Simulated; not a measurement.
AlH4NO2···H2

The calculation's input:

```
crystal:
  periodic: [false, false, false]
  atoms:
    - { symbol: Al, position_ang: [-0.425012, -0.433544, -0.164407] }
    - { symbol: "N", position_ang: [-0.204543, 1.372647, -0.543141] }
    - { symbol: O, position_ang: [0.315203, -1.680965, -1.040381] }
    - { symbol: O, position_ang: [-1.462909, -0.803134, 1.125872] }
    - { symbol: H, position_ang: [1.370343, 0.733239, 1.047372] }
    - { symbol: H, position_ang: [1.738091, 0.316327, 1.481244] }
    - { symbol: H, position_ang: [-0.773985, 2.091839, -0.110774] }
    - { symbol: H, position_ang: [0.32284, 1.752878, -1.318775] }
    - { symbol: H, position_ang: [0.789473, -1.649672, -1.871681] }
    - { symbol: H, position_ang: [-1.669302, -1.699614, 1.394571] }
basis:
  gaussian: { orbitals: def2-SVP }
hamiltonian:
  xc: r2scanh
relax:
  f_tol: 0.03
  max_steps: 50
output:
  orbitals: {}
```

Run with:

```sh
dft run input.yaml --threads 2 --pin off --max-ram 3072MiB --backend cpu --events-out ev --progress --plain --runs-dir out
```

The fields are those of the run's last geometry, not of the input's.

Computed with RKS r2SCANh/def2-SVP.

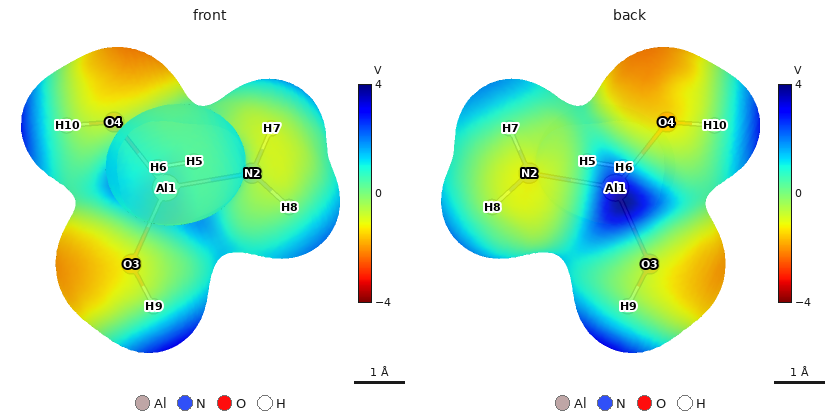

Figure 1. The electrostatic potential painted on the density surface at 0.004 e/bohr³, seen from the front and from behind; the colour scale runs from red (negative) to blue (positive).

Describe the electrostatic potential map.

Answer. The most negative region (about −2.2 V) lies over O4, the most positive (about +3.5 V) over Al1. O4 is a likely acceptor of a hydrogen bond.

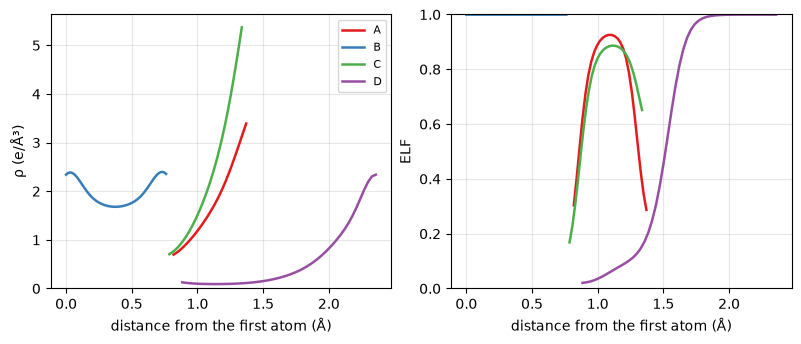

Figure 2. Electron density and electron localisation function along straight lines between neighbouring atoms. The curves leave out the atomic cores.

Which curve belongs to which contact (Al–H, Al–N, Al–O and H–H)? The first atom named is at distance zero.

Answer. Curve A: Al–N (1.77 Å): ρ at the midpoint is about 0.83 e/Å³; the ELF peaks at about 0.95 between the atoms: a polar covalent bond. Curve B: H–H (0.76 Å): the density is about 1.7 e/Å³ at the midpoint; the ELF peaks at about 1 between the atoms. Curve C: Al–O (1.70 Å): ρ at the midpoint is about 0.84 e/Å³; the ELF peaks at about 0.90 in the valence shell of O, 0.6 Å from its nucleus, and is about 0.40 at the midpoint. Curve D: Al1···H5 (2.36 Å): the density falls to about 0.09 e/Å³ on the way; the ELF climbs to about 1 towards the hydrogen.

The r2SCANh/def2-SVP relaxation behind this (10 atoms in its input) needed 34 s (wall time) on 2 threads of Intel Xeon Platinum 8259CL (Skylake/Cascade Lake), with a peak memory of 0.22 GiB. The host was shared, and the program was a development build.
